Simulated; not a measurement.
# NbAs2: one candidate structure, part 2 of 3

Where does NbAs2 go from the start given, 2H molybdenite type (P6_3/mmc, No. 194)?

DFT PBE, scalar-relativistic, plane waves, PAW.

**3. Coarse relaxation**

input.yaml reads:

```yaml
crystal:
  lattice:
    - [3.1421338617, 0.0, 0.0]
    - [-1.5710669309, 2.7211677463, 0.0]
    - [0.0, 0.0, 12.2216122289]
  atoms:
    - { symbol: Nb, position: [0.3333333333, 0.6666666667, 0.25] }
    - { symbol: Nb, position: [0.6666666667, 0.3333333333, 0.75] }
    - { symbol: As, position: [0.3333333333, 0.6666666667, 0.6275] }
    - { symbol: As, position: [0.6666666667, 0.3333333333, 0.1275] }
    - { symbol: As, position: [0.3333333333, 0.6666666667, 0.8725] }
    - { symbol: As, position: [0.6666666667, 0.3333333333, 0.3725] }
basis:
  ecutwfc: 420
kpoints:
  mp_grid: { grid: [6, 6, 2] }
hamiltonian:
  xc: pbe
scf:
  occupations: { method: gaussian, width: 0.1 }
  lower_state_search: "off"
output:
  forces: true
  stress: true
  eigenvalues: true
relax:
  adjacent_minimum: "off"
  f_tol: 0.04
  max_steps: 70
  cell: { stress_tol: 0.4 }
```

Command:

```console
$ dft run input.yaml --threads 1 --pin off --max-ram 2560MiB --backend cpu --events-out ev --progress --plain --runs-dir out
```

Output:

```text
Warning: RAYON_NUM_THREADS=1 ignored (pool sized by the plan → 1); use --threads N
Engine: dft, aarch64-unknown-linux-gnu
Pseudopotentials: kind: paw
Pseudopotential: Nb, paw, valence charge 13, recommended cutoff 420 eV (normal), Nb.paw
Pseudopotential: As, paw, valence charge 15, recommended cutoff 420 eV (normal), As.paw
Functional definition: PBE
  parameter kappa = 0.804
  parameter beta = 0.06672455060314922
  exchange = pbe_x(kappa = kappa, mu = beta*pi^2/3)
  correlation = pbe_c(beta = beta)
Crystal: 6 atoms, lattice volume = 104.498 Å³
Basis set: ecut = 420 eV, 2009 PW (Γ), exchange–correlation on 48×48×180 points (8 copies of the dense FFT grid, shifted against one another)
Bands: 52, of which v1, the nominal top of the filled ones, is band 43 counted from 1 (42 counted from 0)
Symmetry: 24 space group operations
Space group: P63/mmc (ITA 194), of the structure as read, at distance tolerance 4.7e-5 Å
k-points: 14 of 72
Non-local potential: Nb, projectors of the file, l = 0: 3, l = 1: 2, l = 2: 2, l = 3: 1
Non-local potential: As, projectors of the file, l = 0: 2, l = 1: 2, l = 2: 3, l = 3: 1
PAW form: soft (Blöchl's): semilocal exchange-correlation on the pseudo side does not see the compensation charge
PAW one-centre angular grid: Nb, 590 points (default); XC on 64 Gauss nodes
PAW one-centre angular grid: As, 590 points (default); XC on 64 Gauss nodes
Initial density: superposition of atomic densities (neutral atoms: chi_scale 0, normalization atom), corrected by the library's trained network
Initial wavefunctions: pseudopotential atomic-orbital guess
Functional: x = pbe(κ = 0.804, μ = 0.2195149727645171), c = pbe(β = 0.06672455060314922)
SCF iter   1: F=—  HF=-28524.018486 eV  |F-HF|=—  |Δ(HF+E_count)|=         —  Δρ=7.57e-3  dr2=1.26e-1  ethr=1.77e-3  ⟨swp⟩=5.7  Hψ=2670  notcnv=0  defer=14
preconditioner: auto → LDOS  [metal: Δε(μ)=0.040 eV  Ē_g=8.226 eV  σ=0.100 eV  W_gap=0.22  n_scr=40 (ndim 8)  ℏωp=19.9 eV  f_vac=0.016  D(μ)=7.29/eV (n_scr^D=78)  β→1.0]
SCF iter   2: F=—  HF=-28524.005918 eV  |F-HF|=—  |Δ(HF+E_count)|=   1.26e-2  Δρ=2.99e-3  dr2=7.75e-3  ethr=1.46e-4  ⟨swp⟩=2.0  Hψ=1010  notcnv=0  defer=29
SCF iter   3: F=—  HF=-28524.005740 eV  |F-HF|=—  |Δ(HF+E_count)|=   1.78e-4  Δρ=1.23e-3  dr2=5.82e-3  ethr=9.02e-6  ⟨swp⟩=2.3  Hψ=1265  notcnv=0  defer=29
SCF iter   4: F=—  HF=-28524.005037 eV  |F-HF|=—  |Δ(HF+E_count)|=   7.02e-4  Δρ=5.42e-4  dr2=7.86e-4  ethr=6.77e-6  ⟨swp⟩=2.0  Hψ=808  notcnv=0  defer=29
SCF iter   5: F=—  HF=-28524.004923 eV  |F-HF|=—  |Δ(HF+E_count)|=   1.14e-4  Δρ=1.26e-4  dr2=6.18e-5  ethr=9.14e-7  ⟨swp⟩=2.1  Hψ=821  notcnv=0  defer=29
SCF iter   6: F=—  HF=-28524.004912 eV  |F-HF|=—  |Δ(HF+E_count)|=   1.10e-5  Δρ=3.51e-5  dr2=2.57e-6  ethr=7.18e-8  ⟨swp⟩=2.0  Hψ=827  notcnv=0  defer=29
SCF iter   7: F=—  HF=-28524.004912 eV  |F-HF|=—  |Δ(HF+E_count)|=   2.14e-7  Δρ=1.13e-5  dr2=8.65e-8  ethr=1.16e-10  ⟨swp⟩=9.1  Hψ=3349  notcnv=0
SCF iter   8: F=-28524.004912 eV  HF=-28524.004912 eV  |F-HF|=6.66e-9  |Δ(HF+E_count)|=   5.27e-9  Δρ=3.98e-6  dr2=1.73e-8  ethr=1.01e-10  ⟨swp⟩=4.2  Hψ=2598  notcnv=0
SCF 1 converged in 8 iterations: F = -28524.004912 eV  dr2 = 1.73e-8
relax step   1: F+E_penalty+E_count = -28524.00491159 eV  Δ(F+E_penalty+E_count) = +0.000e0 eV  max|allowed force component| = 6.341e0 eV/Å  Δτ_max = 0.0000 Å  P = +51.537 GPa  Ω = 104.498 Å³  (8 SCF iters, dr2 threshold 1.00e-7 eV, accepted)
Crystal: 6 atoms, lattice volume = 118.768 Å³
Basis set: ecut = 420 eV, 2347 PW (Γ), exchange–correlation on 48×48×180 points (8 copies of the dense FFT grid, shifted against one another)
Initial density: handed on by an earlier stage of this run
Initial wavefunctions: those handed on with the density
SCF iter   1: F=—  HF=-28529.364644 eV  |F-HF|=—  |Δ(HF+E_count)|=         —  Δρ=3.11e-2  dr2=5.05e0  ethr=3.10e-3  ⟨swp⟩=8.2  Hψ=3065  notcnv=0  defer=11
preconditioner: auto → LDOS  [metal: Δε(μ)=0.019 eV  Ē_g=7.401 eV  σ=0.100 eV  W_gap=0.11  n_scr=40 (ndim 8)  ℏωp=18.7 eV  f_vac=0.013  D(μ)=5.95/eV (n_scr^D=66)  β→1.0]
SCF iter   2: F=—  HF=-28528.763129 eV  |F-HF|=—  |Δ(HF+E_count)|=   6.02e-1  Δρ=1.15e-2  dr2=1.78e-1  ethr=3.10e-3  ⟨swp⟩=2.9  Hψ=1072  notcnv=0  defer=32
SCF iter   3: F=—  HF=-28528.754262 eV  |F-HF|=—  |Δ(HF+E_count)|=   8.87e-3  Δρ=3.52e-3  dr2=5.64e-2  ethr=2.07e-4  ⟨swp⟩=2.3  Hψ=1372  notcnv=0  defer=32
SCF iter   4: F=—  HF=-28528.748605 eV  |F-HF|=—  |Δ(HF+E_count)|=   5.66e-3  Δρ=1.38e-3  dr2=8.68e-3  ethr=6.56e-5  ⟨swp⟩=2.7  Hψ=1152  notcnv=0  defer=32
SCF iter   5: F=—  HF=-28528.747627 eV  |F-HF|=—  |Δ(HF+E_count)|=   9.78e-4  Δρ=2.05e-4  dr2=8.49e-5  ethr=1.01e-5  ⟨swp⟩=2.4  Hψ=1104  notcnv=0  defer=32
SCF iter   6: F=—  HF=-28528.747611 eV  |F-HF|=—  |Δ(HF+E_count)|=   1.68e-5  Δρ=7.94e-5  dr2=8.97e-6  ethr=9.87e-8  ⟨swp⟩=2.0  Hψ=1306  notcnv=0  defer=32
SCF iter   7: F=—  HF=-28528.747615 eV  |F-HF|=—  |Δ(HF+E_count)|=   4.96e-6  Δρ=3.26e-5  dr2=1.09e-6  ethr=1.04e-8  ⟨swp⟩=2.0  Hψ=907  notcnv=0  defer=32
SCF iter   8: F=-28528.747616 eV  HF=-28528.747616 eV  |F-HF|=2.15e-8  |Δ(HF+E_count)|=   3.30e-7  Δρ=7.08e-6  dr2=4.75e-8  ethr=6.98e-10  ⟨swp⟩=10.1  Hψ=3347  notcnv=0
SCF 2 converged in 8 iterations: F = -28528.747616 eV  dr2 = 4.75e-8
relax step   2: F+E_penalty+E_count = -28528.74761585 eV  Δ(F+E_penalty+E_count) = -4.743e0 eV  max|allowed force component| = 1.531e0 eV/Å  Δτ_max = 0.1509 Å  P = +9.718 GPa  Ω = 118.768 Å³  energy of the carried Pulay correction = -2.972e-3 eV  (8 SCF iters, dr2 threshold 6.00e-7 eV, accepted)
Crystal: 6 atoms, lattice volume = 118.651 Å³
Basis set: ecut = 420 eV, 2325 PW (Γ), exchange–correlation on 48×48×180 points (8 copies of the dense FFT grid, shifted against one another)
iter 1 solved again at ethr=1.86e-4 eV; its pass at ethr=3.10e-3 eV (dr2=1.60e-1 eV) is discarded
SCF iter   1: F=—  HF=-28529.424746 eV  |F-HF|=—  |Δ(HF+E_count)|=         —  Δρ=1.31e-2  dr2=1.62e-1  ethr=1.86e-4  ⟨swp⟩=1.1  Hψ=3937  notcnv=0
preconditioner: auto → Kerker (q_TF=auto, 2.586 Å⁻¹)  [metal: Δε(μ)=0.078 eV  Ē_g=6.995 eV  σ=0.100 eV  W_gap=0.40  n_scr=40 (ndim 8)  ℏωp=18.7 eV  f_vac=0.003  D(μ)=6.44/eV (n_scr^D=66)]
SCF iter   2: F=—  HF=-28529.409604 eV  |F-HF|=—  |Δ(HF+E_count)|=   1.51e-2  Δρ=7.83e-3  dr2=5.56e-2  ethr=1.86e-4  ⟨swp⟩=1.0  Hψ=728  notcnv=0
SCF iter   3: F=—  HF=-28529.402552 eV  |F-HF|=—  |Δ(HF+E_count)|=   7.05e-3  Δρ=1.14e-3  dr2=1.49e-3  ethr=6.47e-5  ⟨swp⟩=2.6  Hψ=1129  notcnv=0
SCF iter   4: F=—  HF=-28529.402044 eV  |F-HF|=—  |Δ(HF+E_count)|=   5.08e-4  Δρ=5.06e-4  dr2=3.85e-4  ethr=1.73e-6  ⟨swp⟩=2.0  Hψ=1299  notcnv=0
SCF iter   5: F=—  HF=-28529.401967 eV  |F-HF|=—  |Δ(HF+E_count)|=   7.64e-5  Δρ=1.84e-4  dr2=5.58e-5  ethr=4.47e-7  ⟨swp⟩=2.0  Hψ=1008  notcnv=0
SCF iter   6: F=—  HF=-28529.401968 eV  |F-HF|=—  |Δ(HF+E_count)|=   1.12e-6  Δρ=3.93e-5  dr2=3.01e-6  ethr=6.49e-8  ⟨swp⟩=2.6  Hψ=1162  notcnv=0
SCF iter   7: F=-28529.401969 eV  HF=-28529.401969 eV  |F-HF|=1.77e-7  |Δ(HF+E_count)|=   4.10e-7  Δρ=9.91e-6  dr2=3.85e-7  ethr=6.98e-10  ⟨swp⟩=6.9  Hψ=3146  notcnv=0
SCF 3 converged in 7 iterations: F = -28529.401969 eV  dr2 = 3.85e-7
relax step   3: F+E_penalty+E_count = -28529.40196850 eV  Δ(F+E_penalty+E_count) = -6.544e-1 eV  max|allowed force component| = 4.144e-1 eV/Å  Δτ_max = 0.0953 Å  P = +1.980 GPa  Ω = 118.651 Å³  energy of the carried Pulay correction = -2.950e-3 eV  (7 SCF iters, dr2 threshold 6.00e-7 eV, accepted)
[... from here on, the SCF cycles and remarks between the steps are left out ...]
relax step   4: F+E_penalty+E_count = -28529.59979435 eV  Δ(F+E_penalty+E_count) = -1.978e-1 eV  max|allowed force component| = 3.951e-1 eV/Å  Δτ_max = 0.0420 Å  P = -0.900 GPa  Ω = 117.983 Å³  energy of the carried Pulay correction = -2.819e-3 eV  (7 SCF iters, dr2 threshold 6.00e-7 eV, accepted)
relax step   5: F+E_penalty+E_count = -28529.67394882 eV  Δ(F+E_penalty+E_count) = -7.415e-2 eV  max|allowed force component| = 3.072e-2 eV/Å  Δτ_max = 0.0867 Å  P = -2.017 GPa  Ω = 124.339 Å³  energy of the carried Pulay correction = -4.033e-3 eV  (8 SCF iters, dr2 threshold 6.00e-7 eV, accepted)
relax step   6: F+E_penalty+E_count = -28529.73623125 eV  Δ(F+E_penalty+E_count) = -6.228e-2 eV  max|allowed force component| = 1.323e-1 eV/Å  Δτ_max = 0.0256 Å  P = +0.309 GPa  Ω = 122.787 Å³  energy of the carried Pulay correction = -3.742e-3 eV  (6 SCF iters, dr2 threshold 6.00e-7 eV, accepted)
relax step   7: F+E_penalty+E_count = -28529.74036117 eV  Δ(F+E_penalty+E_count) = -4.130e-3 eV  max|allowed force component| = 5.315e-2 eV/Å  Δτ_max = 0.0013 Å  P = -0.510 GPa  Ω = 123.312 Å³  energy of the carried Pulay correction = -3.841e-3 eV  (5 SCF iters, dr2 threshold 6.00e-7 eV, accepted)
relax step   8: F+E_penalty+E_count = -28529.74189486 eV  Δ(F+E_penalty+E_count) = -1.534e-3 eV  max|allowed force component| = 5.302e-3 eV/Å  Δτ_max = 0.0055 Å  P = +0.078 GPa  Ω = 122.409 Å³  energy of the carried Pulay correction = -3.671e-3 eV  (5 SCF iters, dr2 threshold 6.00e-7 eV, accepted)
relax step   9: F+E_penalty+E_count = -28529.79767603 eV  Δ(F+E_penalty+E_count) = -5.578e-2 eV  max|allowed force component| = 1.130e-2 eV/Å  Δτ_max = 0.0000 Å  P = +0.752 GPa  Ω = 122.409 Å³  stress off target by 1.82e0 GPa  SCF on the basis re-selected at this cell (its energy is not comparable with the rows above)  (6 SCF iters)
relax step  10: F+E_penalty+E_count = -28529.82294330 eV  Δ(F+E_penalty+E_count) = -2.527e-2 eV  max|allowed force component| = 3.384e-2 eV/Å  Δτ_max = 0.0379 Å  P = +0.639 GPa  Ω = 125.107 Å³  energy of the carried Pulay correction = -4.245e-4 eV  (6 SCF iters, dr2 threshold 6.00e-7 eV, accepted)
relax step  11: F+E_penalty+E_count = -28529.83485734 eV  Δ(F+E_penalty+E_count) = -1.191e-2 eV  max|allowed force component| = 1.105e-2 eV/Å  Δτ_max = 0.0327 Å  P = +0.122 GPa  Ω = 128.108 Å³  energy of the carried Pulay correction = -9.988e-4 eV  (6 SCF iters, dr2 threshold 6.00e-7 eV, accepted)
relax step  12: F+E_penalty+E_count = -28529.83727368 eV  Δ(F+E_penalty+E_count) = -2.416e-3 eV  max|allowed force component| = 1.351e-2 eV/Å  Δτ_max = 0.0242 Å  P = +0.120 GPa  Ω = 130.002 Å³  energy of the carried Pulay correction = -1.421e-3 eV  (8 SCF iters, accepted)
Basis set: ecut = 420 eV, 2525 PW (Γ), exchange–correlation on 48×48×216 points (8 copies of the dense FFT grid, shifted against one another)
iter 1 solved again at ethr=2.06e-8 eV; its pass at ethr=3.10e-3 eV (dr2=1.77e-5 eV) is discarded
SCF iter   1: F=—  HF=-28529.838854 eV  |F-HF|=—  |Δ(HF+E_count)|=         —  Δρ=1.01e-4  dr2=1.39e-6  ethr=2.06e-8  ⟨swp⟩=4.1  Hψ=4905  notcnv=0
preconditioner: auto → LDOS  [insulator: Δε(μ)=0.196 eV  Ē_g=6.980 eV  σ=0.100 eV  W_gap=0.63  n_scr=42 (ndim 8)  ℏωp=17.8 eV  f_vac=0.093  D(μ)=2.20/eV (n_scr^D=8)  ε∞_Penn≈7.5  β→1.0]
SCF iter   2: F=—  HF=-28529.838958 eV  |F-HF|=—  |Δ(HF+E_count)|=   1.04e-4  Δρ=1.18e-5  dr2=1.19e-7  ethr=1.61e-9  ⟨swp⟩=2.0  Hψ=1331  notcnv=0
SCF iter   3: F=—  HF=-28529.838957 eV  |F-HF|=—  |Δ(HF+E_count)|=   3.71e-7  Δρ=5.52e-6  dr2=8.57e-8  ethr=1.39e-10  ⟨swp⟩=2.0  Hψ=1332  notcnv=0
SCF iter   4: F=—  HF=-28529.838957 eV  |F-HF|=—  |Δ(HF+E_count)|=   3.91e-8  Δρ=2.13e-6  dr2=1.68e-8  ethr=9.97e-11  ⟨swp⟩=2.0  Hψ=1303  notcnv=0
SCF iter   5: F=-28529.838957 eV  HF=-28529.838957 eV  |F-HF|=2.66e-10  |Δ(HF+E_count)|=  5.60e-10  Δρ=5.28e-7  dr2=2.04e-10  ethr=4.47e-12  ⟨swp⟩=3.1  Hψ=2843  notcnv=0
SCF 13 converged in 5 iterations: F = -28529.838957 eV  dr2 = 2.04e-10
relax step  13: F+E_penalty+E_count = -28529.83895741 eV  Δ(F+E_penalty+E_count) = -1.684e-3 eV  max|allowed force component| = 1.316e-2 eV/Å  Δτ_max = 0.0000 Å  P = +0.118 GPa  Ω = 130.002 Å³  stress off target by 2.80e-1 GPa  SCF on the basis re-selected at this cell (its energy is not comparable with the rows above)  (5 SCF iters)
basis re-selected at this cell: Δ(F+E_penalty+E_count) = -1.684e-3 eV, ΔP = -0.001 GPa vs the last step (what re-selecting the basis moved, of the pressure what is left beyond the Pulay correction that the steps carried, after the strain that the cell walked since its last selection, with what the two solves' SCF thresholds leave and, on support functions, any second-order correction that the steps lacked; it is no measure of the basis error at this ecutwfc). The dense FFT grid was sized anew with the basis: this SCF ran on 24×24×108 points, the steps before it on 24×24×100, so part of this shift can come from that change (see relax.cell in the input reference). This SCF's stress stands 2.80e-1 GPa from its target on what of the cell is left free (relax.cell.stress_tol is 4.00e-1 GPa) and its largest allowed force component is 1.32e-2 eV/Å (relax.f_tol is 4.00e-2 eV/Å): within both
SCF converged after 5 iterations
Free energy (F): -28529.838957 eV
Harris-Foulkes:  -28529.838957 eV  (|F-HF|=2.66e-10)
Internal energy: -28529.827935 eV  (E = F + TS)
E sigma→0 (E₀):  -28529.833446 eV
Entropy (-TS):   -0.011022 eV (-1.837 meV/atom)
Fermi energy:    11.425892 eV
--- Per-component energies (eV) ---
  E_band       = -1169.493510
  E_kinetic    = 1199.011276
  E_local      = -9797.954372  (includes V_loc(G=0)·N_el)
  E_nonlocal   = -2444.088515
  E_hartree    = 4949.377299
  E_xc         = -668.064041
  E_vxc        = -742.845886  (∫ρ·V_xc dr)
  E_paw        = -13484.787260  (= ΣΔE_a)
  E_vpaw       = 717.628997  (= ΣTr[D̂ρ^β])
  E_aug_tail   = 0.000047  (compensation charges beyond the density's cutoff)
  E_ewald      = -8283.322371
  E_smearing   = -0.011022  (= −TS)
  E_closure    = 0.000000  (closes the sum)
  Σ components = -28529.838957   (vs F -28529.838957, Δ=0.00e0)
--- Forces (eV/Å), atoms counted from 1 ---
  atom   1  Nb     0.00000000     0.00000000     0.00000000
  atom   2  Nb    -0.00000000    -0.00000000    -0.00000000
  atom   3  As    -0.00000000    -0.00000000    -0.01316193
  atom   4  As     0.00000000     0.00000000    -0.01316193
  atom   5  As    -0.00000000    -0.00000000     0.01316193
  atom   6  As     0.00000000     0.00000000     0.01316193
  max |Σ_I F_I| component: 1.88e-17 eV/Å
--- Stress (GPa, compression-positive) ---
        0.037840       0.000000       0.000000
        0.000000       0.037840       0.000000
        0.000000       0.000000       0.279522
  P = ⅓ Tr σ = 0.1184 GPa (1.184 kbar)
--- Band table (eV; the first three rows and the last of 14) ---
  k-point 0: bands = ["-43.4112", "-43.4112", "-24.2057", "-24.2057", "-24.2057", "-24.2057", "-24.2053", "-24.2053", "-24.2052", "-24.2052", "-24.0836", "-24.0836", "-24.0835", "-24.0835", "-24.0826", "-24.0826", "-24.0826", "-24.0826", "-24.0558", "-24.0557", "-24.0555", "-24.0554", "-19.5186", "-19.5186", "-19.1866", "-19.1866", "-19.1866", "-19.1866", "-1.5718", "-1.4428", "-0.9251", "-0.7462", "5.9361", "6.4911", "8.2897", "9.7390", "9.8069", "10.6010", "11.1052", "11.1052", "11.1060", "11.1060", "12.8345", "12.8345", "12.8397", "12.8397", "16.5084", "16.5084", "16.5177", "16.5177", "16.5545", "16.5545"]
  k-point 1: bands = ["-43.4112", "-43.4112", "-24.2057", "-24.2057", "-24.2057", "-24.2057", "-24.2053", "-24.2053", "-24.2053", "-24.2053", "-24.0835", "-24.0835", "-24.0835", "-24.0835", "-24.0826", "-24.0826", "-24.0826", "-24.0826", "-24.0557", "-24.0557", "-24.0554", "-24.0554", "-19.5186", "-19.5186", "-19.1866", "-19.1866", "-19.1866", "-19.1866", "-1.5154", "-1.5154", "-0.8279", "-0.8279", "6.1735", "6.1735", "8.8575", "8.8575", "10.4001", "10.4001", "11.1056", "11.1056", "11.1056", "11.1056", "12.8371", "12.8371", "12.8371", "12.8371", "16.5132", "16.5132", "16.5132", "16.5132", "16.5605", "16.5605"]
  k-point 2: bands = ["-43.3892", "-43.3892", "-24.2060", "-24.2060", "-24.2060", "-24.2060", "-24.1994", "-24.1994", "-24.1990", "-24.1990", "-24.0865", "-24.0864", "-24.0861", "-24.0860", "-24.0845", "-24.0844", "-24.0834", "-24.0833", "-24.0525", "-24.0522", "-24.0521", "-24.0519", "-19.4824", "-19.4824", "-19.3659", "-19.3659", "-19.2271", "-19.2271", "-1.0334", "-0.9050", "-0.5059", "-0.3388", "6.6027", "7.1824", "8.3274", "9.4536", "10.0405", "10.1215", "10.2343", "10.8197", "11.7323", "11.7363", "11.7655", "11.9989", "12.1923", "12.2043", "14.0184", "14.1552", "14.9421", "15.2127", "15.6269", "15.7272"]
  k-point 13: bands = ["-43.3116", "-43.3116", "-24.1941", "-24.1941", "-24.1923", "-24.1923", "-24.1918", "-24.1918", "-24.1917", "-24.1917", "-24.0949", "-24.0949", "-24.0933", "-24.0933", "-24.0904", "-24.0904", "-24.0895", "-24.0895", "-24.0420", "-24.0420", "-24.0396", "-24.0396", "-19.6835", "-19.6835", "-19.6566", "-19.6566", "-19.3548", "-19.3548", "2.0424", "2.0424", "2.3119", "2.3119", "7.0262", "7.0262", "7.3074", "7.3074", "7.8435", "7.8435", "8.5392", "8.5392", "9.4600", "9.4600", "9.7545", "9.7545", "11.7121", "11.7121", "13.1965", "13.1965", "14.5090", "14.5090", "14.8691", "14.8691"]
--- Relaxed structure (11 steps of the walk, 11 accepted, 2 SCFs on fresh bases) ---
  F+E_penalty+E_count = -28529.83895741 eV   max|allowed force component| = 1.316e-2 eV/Å   (the final SCF, on the basis selected at the relaxed cell)
  cell:  # Å, volume = 130.0018 Å³
    - [3.087886755605554, 2.8369061204604193e-11, 0.0]
    - [-1.5439433778273455, 2.6741883743497357, 0.0]
    - [0.0, 0.0, 15.743304642367896]
  atoms:
    - { symbol: Nb, position: [0.3333333333333332, 0.6666666666666664, 0.24999999999999997] }
    - { symbol: Nb, position: [0.6666666666666665, 0.3333333333333332, 0.7499999999999999] }
    - { symbol: As, position: [0.3333333333333332, 0.6666666666666664, 0.6203134881597732] }
    - { symbol: As, position: [0.6666666666666665, 0.3333333333333332, 0.12031348815977319] }
    - { symbol: As, position: [0.3333333333333332, 0.6666666666666664, 0.8796865118402268] }
    - { symbol: As, position: [0.6666666666666665, 0.3333333333333332, 0.3796865118402267] }
```

Run time: 2 min. Hardware: 1 thread of Arm Neoverse N1, shared host; peak memory 0.42 GiB.

The steps of the relaxation:

```csv
step,E - E(step 1) (eV/cell),largest force component (eV/Å),pressure (GPa),volume (Å³)
1,0.0000,6.3411,51.54,104.50
2,-4.7427,1.5306,9.72,118.77
3,-5.3971,0.4144,1.98,118.65
4,-5.5949,0.3951,-0.90,117.98
5,-5.6690,0.0307,-2.02,124.34
6,-5.7313,0.1323,0.31,122.79
7,-5.7354,0.0531,-0.51,123.31
8,-5.7370,0.0053,0.08,122.41
9,-5.7928,0.0113,0.75,122.41
10,-5.8180,0.0338,0.64,125.11
11,-5.8299,0.0110,0.12,128.11
12,-5.8324,0.0135,0.12,130.00
13,-5.8340,0.0132,0.12,130.00
```

Step 1 is the start. Steps 9, 13 each repeat the geometry before them on a plane-wave basis chosen anew, so the energy can jump there without any move.

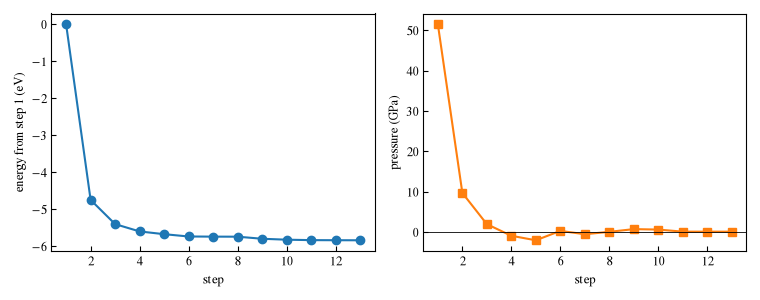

Energy and pressure along the relaxation.

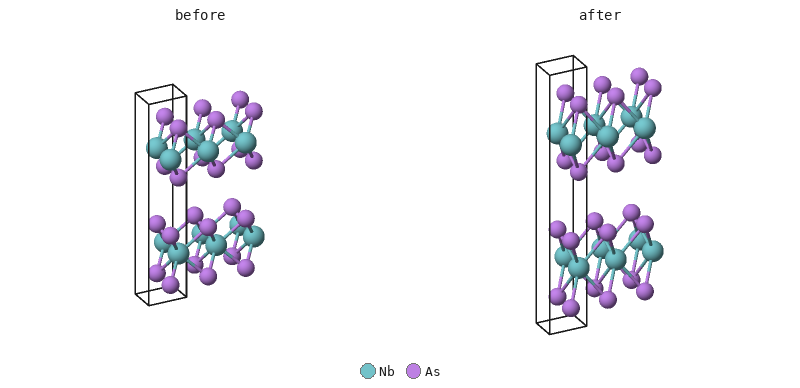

The structure before (left) and after (right) the relaxation, drawn at the same scale.

|  | before | after | change |
| --- | --- | --- | --- |
| a (Å) | 3.142 | 3.088 | -1.7 % |
| b (Å) | 3.142 | 3.088 | -1.7 % |
| c (Å) | 12.222 | 15.743 | +28.8 % |
| volume (Å³/atom) | 17.42 | 21.67 | +24.4 % |
| shortest distance (Å) | 2.352 | 2.711 | +15.2 % |
| space group (0.01 Å) | P6_3/mmc | P6_3/mmc | same |

The end holds layers, chains or molecules that no bond joins, and this functional has no dispersion term, so the space between them comes out too large.

Forces and stress were held to the start's 24 operations: a distortion of lower symmetry was not tested.

[end of part 2 of 3]
